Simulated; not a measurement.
# Molecular dynamics of TaH2SCl3F2 (part 1 of 3)

System: TaH2SCl3F2.
Method: RKS PBE0-D4/def2-SVP.

It belongs to a series of runs on one base structure; here: dynamics from the highest image of the converged band. Figures and captions count atoms from 1; the log counts them from 0 in places.

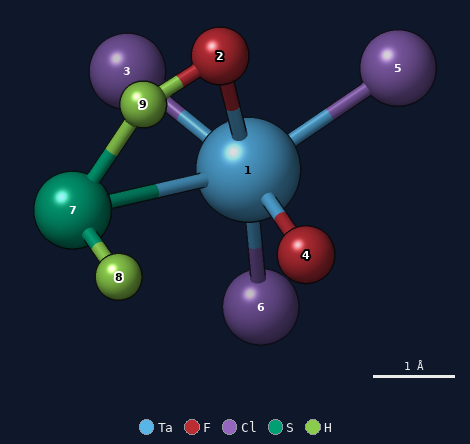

Fig. 1: The structure as given in the input (ball-and-stick view, seen at an oblique angle; atoms are numbered from 1 in the order of the input). Sticks mark near contacts. Bond lengths as drawn: Cl–Ta 2.27 to 2.32 Å, F–H 1.15 Å, F–Ta 1.88 to 2.15 Å, H–S 1.35 to 1.65 Å and S–Ta 2.60 Å.

**Results in brief**

```tsv
quantity	value
outcome	finished
mean temperature over the second half	125 K
trajectory	200 steps, 100 fs
ensemble	nve
temperature in the input	100.0 K
time step	0.5 fs
potential energy (last step)	−55388.7846 eV
mean-field energy (last step)	−55388.4834 eV
largest force (length of the vector) (last step)	1.139 eV/Å
hardware	4 threads of Arm Neoverse V2, 24 GiB of memory available, shared host
wall time	12 min (CPU time 45 min)
peak memory	0.49 GiB
```

**Notes**

So short a trajectory is not equilibrated.

**The input**
```yaml
crystal:
  periodic: [false, false, false]
  atoms:
    - { symbol: Ta, position_ang: [-0.268123, -0.310739, 0.314358] }
    - { symbol: F, position_ang: [1.84693, 0.073993, 0.349382] }
    - { symbol: Cl, position_ang: [-0.288001, 0.198551, 2.57454] }
    - { symbol: F, position_ang: [0.121326, -1.162397, -1.315926] }
    - { symbol: Cl, position_ang: [-0.395665, 1.817685, -0.501878] }
    - { symbol: Cl, position_ang: [-2.418039, -1.052552, 0.283664] }
    - { symbol: S, position_ang: [1.099048, -2.332305, 1.213927] }
    - { symbol: H, position_ang: [1.257453, -2.939087, 0.014429] }
    - { symbol: H, position_ang: [1.946271, -0.988346, 0.778802] }
basis:
  gaussian: { orbitals: def2-SVP }
hamiltonian:
  xc: pbe0
  dispersion: d4
md:
  timestep: 0.5
  n_steps: 200
  ensemble: nve
  temperature: 100.0
  initial_velocities: maxwell_boltzmann
  seed: 11923
```

Command:
```bash
dft run input.yaml --threads 4 --pin off --max-ram 5120MiB --backend cpu --events-out ev --progress --plain --runs-dir out
```

**Log**
```
Engine: dft, aarch64-unknown-linux-gnu
Functional definition: PBE0
  parameter a = 0.25
  parameter kappa = 0.804
  parameter beta = 0.06672455060314922
  exchange = (1 - a)*pbe_x(kappa = kappa, mu = beta*pi^2/3) + a*exact_x
  correlation = pbe_c(beta = beta)
1429 factors; integrals over basis functions are off by at most 3.5e-4 eV
mean field evaluation 1: about -55383.6906 eV, gradient 4.9e1 eV
mean field evaluation 2: about -55344.9020 eV, gradient 1.6e2 eV
mean field evaluation 4: about -55388.2680 eV, gradient 8.4e0 eV
mean field evaluation 8: about -55388.4797 eV, gradient 4.0e-1 eV
mean field evaluation 16: about -55388.4802 eV, gradient 1.4e-4 eV
mean field -55388.48018135 eV, -2035.4891030044 hartree, gradient 5.0e-5 eV, S^2 0.000000; 0 other end points of the search recorded, 0 dependent functions left out
the calculation of the forces begins
reference -55388.48022931 eV, -2035.4891047670 hartree; 50, 50 occupied and 92, 92 virtual orbitals, 1429 factors
md step     0: t =     0.00 fs  T =   100.0 K  F+E_penalty+E_count = -55388.78109338 eV  E_kin = 0.090482 eV  conserved = -55388.69061138 eV  (31 SCF iters)
these checks for a lower state are left out or cut short: starts, cluster_reference, orbital_swaps, neighbouring_geometries, increment
1429 factors; integrals over basis functions are off by at most 3.4e-4 eV
mean field -55388.47987906 eV, -2035.4890918954 hartree, gradient 1.4e-5 eV, S^2 0.000000; 0 other end points of the search recorded, 0 dependent functions left out
the calculation of the forces begins
reference -55388.47992703 eV, -2035.4890936581 hartree; 50, 50 occupied and 92, 92 virtual orbitals, 1429 factors
md step     1: t =     0.50 fs  T =    99.8 K  F+E_penalty+E_count = -55388.78089306 eV  E_kin = 0.090282 eV  conserved = -55388.69061087 eV  (35 SCF iters)
[... from here on the SCF iterations and repeated set-up lines of each step are left out, up to the last step ...]
md step     2: t =     1.00 fs  T =    99.0 K  F+E_penalty+E_count = -55388.78014456 eV  E_kin = 0.089539 eV  conserved = -55388.69060588 eV  (35 SCF iters)
md step     3: t =     1.50 fs  T =    97.6 K  F+E_penalty+E_count = -55388.77893396 eV  E_kin = 0.088336 eV  conserved = -55388.69059787 eV  (35 SCF iters)
md step     4: t =     2.00 fs  T =    95.9 K  F+E_penalty+E_count = -55388.77739322 eV  E_kin = 0.086804 eV  conserved = -55388.69058959 eV  (35 SCF iters)
md step     5: t =     2.50 fs  T =    94.0 K  F+E_penalty+E_count = -55388.77566144 eV  E_kin = 0.085078 eV  conserved = -55388.69058348 eV  (36 SCF iters)
md step     6: t =     3.00 fs  T =    92.0 K  F+E_penalty+E_count = -55388.77384548 eV  E_kin = 0.083264 eV  conserved = -55388.69058136 eV  (36 SCF iters)
md step     7: t =     3.50 fs  T =    90.0 K  F+E_penalty+E_count = -55388.77199067 eV  E_kin = 0.081407 eV  conserved = -55388.69058375 eV  (36 SCF iters)
md step     8: t =     4.00 fs  T =    87.8 K  F+E_penalty+E_count = -55388.77007200 eV  E_kin = 0.079482 eV  conserved = -55388.69058954 eV  (36 SCF iters)
md step     9: t =     4.50 fs  T =    85.6 K  F+E_penalty+E_count = -55388.76800972 eV  E_kin = 0.077413 eV  conserved = -55388.69059649 eV  (36 SCF iters)
md step    10: t =     5.00 fs  T =    83.0 K  F+E_penalty+E_count = -55388.76570428 eV  E_kin = 0.075102 eV  conserved = -55388.69060205 eV  (36 SCF iters)
md step    11: t =     5.50 fs  T =    80.1 K  F+E_penalty+E_count = -55388.76307863 eV  E_kin = 0.072475 eV  conserved = -55388.69060359 eV  (36 SCF iters)
md step    12: t =     6.00 fs  T =    76.8 K  F+E_penalty+E_count = -55388.76011629 eV  E_kin = 0.069517 eV  conserved = -55388.69059969 eV  (36 SCF iters)
md step    13: t =     6.50 fs  T =    73.3 K  F+E_penalty+E_count = -55388.75688234 eV  E_kin = 0.066291 eV  conserved = -55388.69059100 eV  (36 SCF iters)
md step    14: t =     7.00 fs  T =    69.6 K  F+E_penalty+E_count = -55388.75351943 eV  E_kin = 0.062941 eV  conserved = -55388.69057858 eV  (36 SCF iters)
md step    15: t =     7.50 fs  T =    65.9 K  F+E_penalty+E_count = -55388.75022523 eV  E_kin = 0.059660 eV  conserved = -55388.69056517 eV  (36 SCF iters)
md step    16: t =     8.00 fs  T =    62.6 K  F+E_penalty+E_count = -55388.74721214 eV  E_kin = 0.056659 eV  conserved = -55388.69055358 eV  (36 SCF iters)
md step    17: t =     8.50 fs  T =    59.8 K  F+E_penalty+E_count = -55388.74466329 eV  E_kin = 0.054117 eV  conserved = -55388.69054627 eV  (32 SCF iters)
md step    18: t =     9.00 fs  T =    57.6 K  F+E_penalty+E_count = -55388.74269398 eV  E_kin = 0.052149 eV  conserved = -55388.69054479 eV  (36 SCF iters)
md step    19: t =     9.50 fs  T =    56.1 K  F+E_penalty+E_count = -55388.74132768 eV  E_kin = 0.050778 eV  conserved = -55388.69054943 eV  (36 SCF iters)
md step    20: t =    10.00 fs  T =    55.2 K  F+E_penalty+E_count = -55388.74049153 eV  E_kin = 0.049932 eV  conserved = -55388.69055916 eV  (36 SCF iters)
md step    21: t =    10.50 fs  T =    54.7 K  F+E_penalty+E_count = -55388.74003223 eV  E_kin = 0.049460 eV  conserved = -55388.69057191 eV  (36 SCF iters)
md step    22: t =    11.00 fs  T =    54.3 K  F+E_penalty+E_count = -55388.73974908 eV  E_kin = 0.049164 eV  conserved = -55388.69058514 eV  (36 SCF iters)
md step    23: t =    11.50 fs  T =    54.0 K  F+E_penalty+E_count = -55388.73943648 eV  E_kin = 0.048841 eV  conserved = -55388.69059558 eV  (36 SCF iters)
md step    24: t =    12.00 fs  T =    53.4 K  F+E_penalty+E_count = -55388.73893032 eV  E_kin = 0.048329 eV  conserved = -55388.69060105 eV  (36 SCF iters)
md step    25: t =    12.50 fs  T =    52.5 K  F+E_penalty+E_count = -55388.73814516 eV  E_kin = 0.047545 eV  conserved = -55388.69060051 eV  (35 SCF iters)
md step    26: t =    13.00 fs  T =    51.4 K  F+E_penalty+E_count = -55388.73709471 eV  E_kin = 0.046501 eV  conserved = -55388.69059328 eV  (35 SCF iters)
md step    27: t =    13.50 fs  T =    50.1 K  F+E_penalty+E_count = -55388.73589347 eV  E_kin = 0.045312 eV  conserved = -55388.69058121 eV  (35 SCF iters)
md step    28: t =    14.00 fs  T =    48.8 K  F+E_penalty+E_count = -55388.73473142 eV  E_kin = 0.044164 eV  conserved = -55388.69056706 eV  (36 SCF iters)
md step    29: t =    14.50 fs  T =    47.8 K  F+E_penalty+E_count = -55388.73383135 eV  E_kin = 0.043277 eV  conserved = -55388.69055435 eV  (36 SCF iters)
md step    30: t =    15.00 fs  T =    47.4 K  F+E_penalty+E_count = -55388.73339550 eV  E_kin = 0.042850 eV  conserved = -55388.69054581 eV  (36 SCF iters)
md step    31: t =    15.50 fs  T =    47.5 K  F+E_penalty+E_count = -55388.73355850 eV  E_kin = 0.043015 eV  conserved = -55388.69054358 eV  (36 SCF iters)
md step    32: t =    16.00 fs  T =    48.4 K  F+E_penalty+E_count = -55388.73435566 eV  E_kin = 0.043808 eV  conserved = -55388.69054799 eV  (36 SCF iters)
md step    33: t =    16.50 fs  T =    49.9 K  F+E_penalty+E_count = -55388.73571772 eV  E_kin = 0.045160 eV  conserved = -55388.69055745 eV  (36 SCF iters)
md step    34: t =    17.00 fs  T =    51.9 K  F+E_penalty+E_count = -55388.73749265 eV  E_kin = 0.046923 eV  conserved = -55388.69056989 eV  (36 SCF iters)
md step    35: t =    17.50 fs  T =    54.0 K  F+E_penalty+E_count = -55388.73948385 eV  E_kin = 0.048902 eV  conserved = -55388.69058212 eV  (31 SCF iters)
md step    36: t =    18.00 fs  T =    56.3 K  F+E_penalty+E_count = -55388.74149712 eV  E_kin = 0.050905 eV  conserved = -55388.69059165 eV  (36 SCF iters)
md step    37: t =    18.50 fs  T =    58.3 K  F+E_penalty+E_count = -55388.74337987 eV  E_kin = 0.052783 eV  conserved = -55388.69059693 eV  (36 SCF iters)
md step    38: t =    19.00 fs  T =    60.2 K  F+E_penalty+E_count = -55388.74504517 eV  E_kin = 0.054447 eV  conserved = -55388.69059784 eV  (36 SCF iters)
md step    39: t =    19.50 fs  T =    61.8 K  F+E_penalty+E_count = -55388.74647583 eV  E_kin = 0.055881 eV  conserved = -55388.69059517 eV  (36 SCF iters)
md step    40: t =    20.00 fs  T =    63.1 K  F+E_penalty+E_count = -55388.74771188 eV  E_kin = 0.057121 eV  conserved = -55388.69059046 eV  (36 SCF iters)
md step    41: t =    20.50 fs  T =    64.4 K  F+E_penalty+E_count = -55388.74882627 eV  E_kin = 0.058241 eV  conserved = -55388.69058549 eV  (36 SCF iters)
md step    42: t =    21.00 fs  T =    65.6 K  F+E_penalty+E_count = -55388.74989647 eV  E_kin = 0.059315 eV  conserved = -55388.69058159 eV  (36 SCF iters)
md step    43: t =    21.50 fs  T =    66.8 K  F+E_penalty+E_count = -55388.75098060 eV  E_kin = 0.060400 eV  conserved = -55388.69058026 eV  (36 SCF iters)
md step    44: t =    22.00 fs  T =    68.0 K  F+E_penalty+E_count = -55388.75209995 eV  E_kin = 0.061518 eV  conserved = -55388.69058164 eV  (36 SCF iters)
md step    45: t =    22.50 fs  T =    69.2 K  F+E_penalty+E_count = -55388.75323522 eV  E_kin = 0.062650 eV  conserved = -55388.69058492 eV  (36 SCF iters)
md step    46: t =    23.00 fs  T =    70.5 K  F+E_penalty+E_count = -55388.75433555 eV  E_kin = 0.063747 eV  conserved = -55388.69058904 eV  (36 SCF iters)
md step    47: t =    23.50 fs  T =    71.6 K  F+E_penalty+E_count = -55388.75533703 eV  E_kin = 0.064745 eV  conserved = -55388.69059239 eV  (36 SCF iters)
md step    48: t =    24.00 fs  T =    72.5 K  F+E_penalty+E_count = -55388.75618852 eV  E_kin = 0.065595 eV  conserved = -55388.69059330 eV  (36 SCF iters)
md step    49: t =    24.50 fs  T =    73.3 K  F+E_penalty+E_count = -55388.75687773 eV  E_kin = 0.066287 eV  conserved = -55388.69059053 eV  (36 SCF iters)
md step    50: t =    25.00 fs  T =    73.9 K  F+E_penalty+E_count = -55388.75745054 eV  E_kin = 0.066867 eV  conserved = -55388.69058380 eV  (36 SCF iters)
md step    51: t =    25.50 fs  T =    74.5 K  F+E_penalty+E_count = -55388.75801657 eV  E_kin = 0.067443 eV  conserved = -55388.69057383 eV  (36 SCF iters)
md step    52: t =    26.00 fs  T =    75.3 K  F+E_penalty+E_count = -55388.75873697 eV  E_kin = 0.068175 eV  conserved = -55388.69056231 eV  (36 SCF iters)
md step    53: t =    26.50 fs  T =    76.5 K  F+E_penalty+E_count = -55388.75979512 eV  E_kin = 0.069243 eV  conserved = -55388.69055186 eV  (32 SCF iters)
md step    54: t =    27.00 fs  T =    78.3 K  F+E_penalty+E_count = -55388.76135530 eV  E_kin = 0.070810 eV  conserved = -55388.69054559 eV  (36 SCF iters)
md step    55: t =    27.50 fs  T =    80.6 K  F+E_penalty+E_count = -55388.76351871 eV  E_kin = 0.072974 eV  conserved = -55388.69054498 eV  (35 SCF iters)
md step    56: t =    28.00 fs  T =    83.7 K  F+E_penalty+E_count = -55388.76629401 eV  E_kin = 0.075743 eV  conserved = -55388.69055091 eV  (36 SCF iters)
md step    57: t =    28.50 fs  T =    87.3 K  F+E_penalty+E_count = -55388.76958672 eV  E_kin = 0.079025 eV  conserved = -55388.69056196 eV  (36 SCF iters)
md step    58: t =    29.00 fs  T =    91.3 K  F+E_penalty+E_count = -55388.77321751 eV  E_kin = 0.082641 eV  conserved = -55388.69057608 eV  (36 SCF iters)
md step    59: t =    29.50 fs  T =    95.5 K  F+E_penalty+E_count = -55388.77696007 eV  E_kin = 0.086370 eV  conserved = -55388.69059011 eV  (36 SCF iters)
md step    60: t =    30.00 fs  T =    99.5 K  F+E_penalty+E_count = -55388.78059189 eV  E_kin = 0.089991 eV  conserved = -55388.69060079 eV  (36 SCF iters)
md step    61: t =    30.50 fs  T =   103.2 K  F+E_penalty+E_count = -55388.78394288 eV  E_kin = 0.093337 eV  conserved = -55388.69060596 eV  (35 SCF iters)
md step    62: t =    31.00 fs  T =   106.5 K  F+E_penalty+E_count = -55388.78692898 eV  E_kin = 0.096324 eV  conserved = -55388.69060489 eV  (36 SCF iters)
md step    63: t =    31.50 fs  T =   109.4 K  F+E_penalty+E_count = -55388.78956408 eV  E_kin = 0.098966 eV  conserved = -55388.69059834 eV  (36 SCF iters)
md step    64: t =    32.00 fs  T =   112.0 K  F+E_penalty+E_count = -55388.79194869 eV  E_kin = 0.101360 eV  conserved = -55388.69058819 eV  (36 SCF iters)
md step    65: t =    32.50 fs  T =   114.6 K  F+E_penalty+E_count = -55388.79423990 eV  E_kin = 0.103663 eV  conserved = -55388.69057710 eV  (36 SCF iters)
md step    66: t =    33.00 fs  T =   117.2 K  F+E_penalty+E_count = -55388.79660974 eV  E_kin = 0.106042 eV  conserved = -55388.69056789 eV  (36 SCF iters)
md step    67: t =    33.50 fs  T =   120.1 K  F+E_penalty+E_count = -55388.79920063 eV  E_kin = 0.108638 eV  conserved = -55388.69056303 eV  (36 SCF iters)
md step    68: t =    34.00 fs  T =   123.3 K  F+E_penalty+E_count = -55388.80208636 eV  E_kin = 0.111522 eV  conserved = -55388.69056424 eV  (36 SCF iters)
md step    69: t =    34.50 fs  T =   126.7 K  F+E_penalty+E_count = -55388.80524567 eV  E_kin = 0.114674 eV  conserved = -55388.69057207 eV  (36 SCF iters)
md step    70: t =    35.00 fs  T =   130.4 K  F+E_penalty+E_count = -55388.80855383 eV  E_kin = 0.117968 eV  conserved = -55388.69058570 eV  (36 SCF iters)
md step    71: t =    35.50 fs  T =   133.9 K  F+E_penalty+E_count = -55388.81179604 eV  E_kin = 0.121193 eV  conserved = -55388.69060321 eV  (32 SCF iters)
md step    72: t =    36.00 fs  T =   137.1 K  F+E_penalty+E_count = -55388.81470244 eV  E_kin = 0.124081 eV  conserved = -55388.69062094 eV  (36 SCF iters)
md step    73: t =    36.50 fs  T =   139.7 K  F+E_penalty+E_count = -55388.81700413 eV  E_kin = 0.126369 eV  conserved = -55388.69063478 eV  (36 SCF iters)
md step    74: t =    37.00 fs  T =   141.3 K  F+E_penalty+E_count = -55388.81849968 eV  E_kin = 0.127859 eV  conserved = -55388.69064049 eV  (36 SCF iters)
md step    75: t =    37.50 fs  T =   142.0 K  F+E_penalty+E_count = -55388.81911895 eV  E_kin = 0.128484 eV  conserved = -55388.69063504 eV  (36 SCF iters)
md step    76: t =    38.00 fs  T =   141.8 K  F+E_penalty+E_count = -55388.81896483 eV  E_kin = 0.128346 eV  conserved = -55388.69061850 eV  (36 SCF iters)
md step    77: t =    38.50 fs  T =   141.2 K  F+E_penalty+E_count = -55388.81831018 eV  E_kin = 0.127716 eV  conserved = -55388.69059434 eV  (36 SCF iters)
md step    78: t =    39.00 fs  T =   140.3 K  F+E_penalty+E_count = -55388.81754052 eV  E_kin = 0.126971 eV  conserved = -55388.69056965 eV  (36 SCF iters)
md step    79: t =    39.50 fs  T =   139.8 K  F+E_penalty+E_count = -55388.81704586 eV  E_kin = 0.126494 eV  conserved = -55388.69055203 eV  (36 SCF iters)
md step    80: t =    40.00 fs  T =   139.9 K  F+E_penalty+E_count = -55388.81709721 eV  E_kin = 0.126549 eV  conserved = -55388.69054823 eV  (36 SCF iters)
md step    81: t =    40.50 fs  T =   140.6 K  F+E_penalty+E_count = -55388.81774903 eV  E_kin = 0.127189 eV  conserved = -55388.69056043 eV  (36 SCF iters)
md step    82: t =    41.00 fs  T =   141.7 K  F+E_penalty+E_count = -55388.81881306 eV  E_kin = 0.128230 eV  conserved = -55388.69058356 eV  (36 SCF iters)
md step    83: t =    41.50 fs  T =   142.9 K  F+E_penalty+E_count = -55388.81992475 eV  E_kin = 0.129315 eV  conserved = -55388.69061019 eV  (35 SCF iters)
md step    84: t =    42.00 fs  T =   143.7 K  F+E_penalty+E_count = -55388.82066896 eV  E_kin = 0.130038 eV  conserved = -55388.69063069 eV  (36 SCF iters)
md step    85: t =    42.50 fs  T =   143.8 K  F+E_penalty+E_count = -55388.82072586 eV  E_kin = 0.130088 eV  conserved = -55388.69063809 eV  (36 SCF iters)
```
